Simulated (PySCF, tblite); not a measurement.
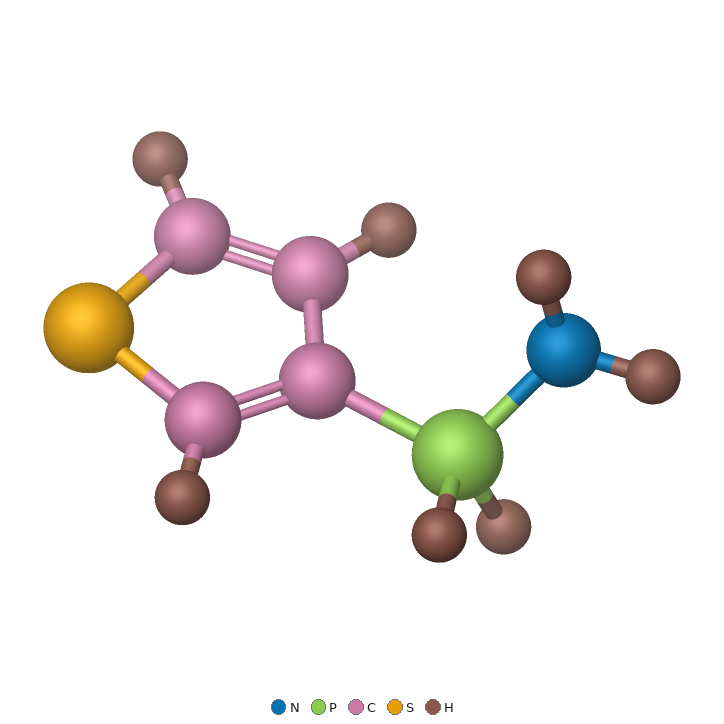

A ball-and-stick model of a molecule. Double and triple bonds are drawn as two and three sticks.

The species has charge +1 and is a spin singlet. The geometry was computed by an optimisation with GFN2-xTB. A GFN2-xTB frequency run at this geometry shows a minimum.

What does the picture show?

The species is C4H7NPS(+). As SMILES it reads `N[PH2+]c1ccsc1`. Independent rings (smallest set): 1 of 5 members, 1 of them aromatic. The point group is C1. Coordination, clear cases only: 1 P tetrahedral; 4 C trigonal planar; 1 S bent.

The parts below concern this one geometry. Atoms keep their numbers from picture to picture.

## NMR shielding

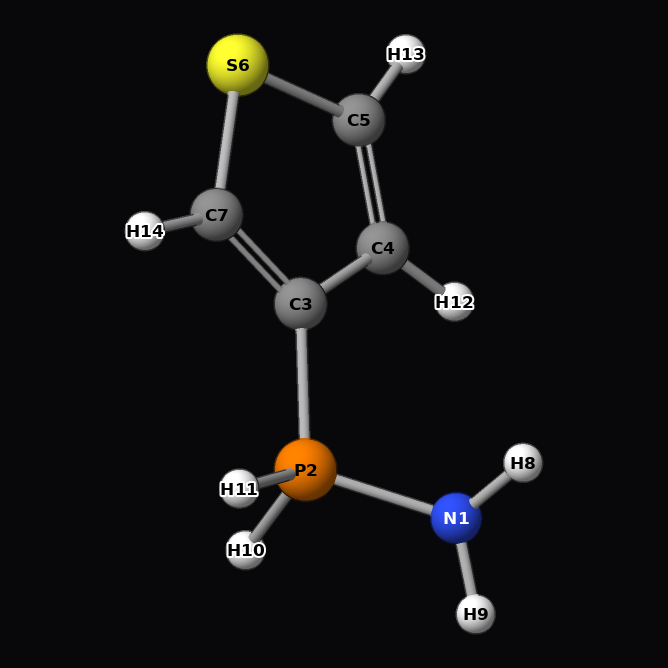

The questions are on isotropic NMR shieldings of the H atoms. A GFN2-xTB frequency run at this geometry shows a minimum. Method: GIAO PBE0/pcSseg-1 NMR shielding, non-relativistic, gas phase (PySCF 2.14.0).

> Which H atom is the most shielded (lowest chemical shift)?

H8 (29.24 ppm).

> Which H atom is the least shielded (highest chemical shift)?

H14 (23.31 ppm).

> How wide is the range of H shifts?

5.93 ppm.

List the isotropic NMR shieldings of the H atoms.

| atom | σ (ppm) |
| --- | --- |
| H8 | 29.24 |
| H9 | 29.05 |
| H10 | 24.03 |
| H11 | 24.00 |
| H12 | 23.76 |
| H13 | 23.43 |
| H14 | 23.31 |

## Ring current

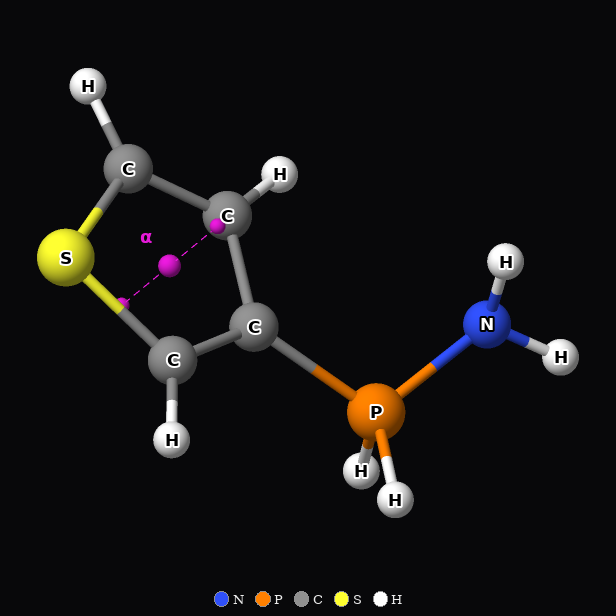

The small points mark where nucleus-independent chemical shifts (NICS) were computed: at the centre of each lettered ring and 1 Å above and below it. A GFN2-xTB frequency run at this geometry shows a minimum. Method: GIAO PBE0/pcSseg-1 NMR shielding, non-relativistic, gas phase (PySCF 2.14.0).

Give NICS(0), NICS(1) and the out-of-plane component NICS(1)zz for each ring (means of the two sides).

| ring | members | NICS(0) | NICS(1) | NICS(1)zz |
| --- | --- | --- | --- | --- |
| α | C4S | −12.2 | −11.6 | −27.9 |

Values in ppm.

> What do the values say about the ring currents?

Ring α: diatropic, as in an aromatic ring. NICS is one index among several.

## Charges

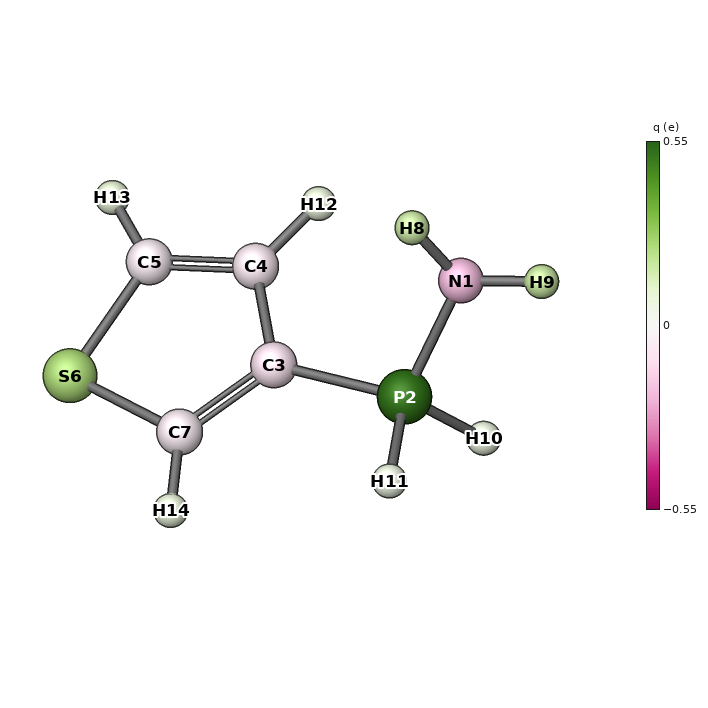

Atoms are coloured by their Hirshfeld charges. A GFN2-xTB frequency run at this geometry shows a minimum. Properties computed with PBE0/pcSseg-1, gas phase (PySCF 2.14.0).

> Which atom carries the highest charge (most positive or least negative)?

P2 (0.51 e).

> And the lowest?

N1 (−0.20 e).

Give the Hirshfeld charges atom by atom.

| atom | value (e) |
| --- | --- |
| N1 | −0.20 |
| P2 | 0.51 |
| C3 | −0.08 |
| C4 | −0.06 |
| C5 | −0.04 |
| S6 | 0.23 |
| C7 | −0.05 |
| H8 | 0.17 |
| H9 | 0.17 |
| H10 | 0.06 |
| H11 | 0.05 |
| H12 | 0.07 |
| H13 | 0.08 |
| H14 | 0.08 |

## Electronic properties

A GFN2-xTB frequency run at this geometry shows a minimum. Properties computed with PBE0/pcSseg-1, gas phase (PySCF 2.14.0).

Computed properties:

- HOMO energy (Kohn–Sham orbital): −11.49 eV
- LUMO energy (Kohn–Sham orbital): −5.54 eV
- HOMO–LUMO gap: 5.95 eV

The geometry is semi-empirical. Around P such bond lengths and angles can be off by a tenth of an ångström or more and by several degrees, and values that hang on the shape move with them.

Wall-clock times with 14 atoms in the input: PBE0/pcSseg-1 NMR shielding in PySCF, 17 s, on one thread of Arm Neoverse V2. The hosts were shared with other jobs, which can slow a run.
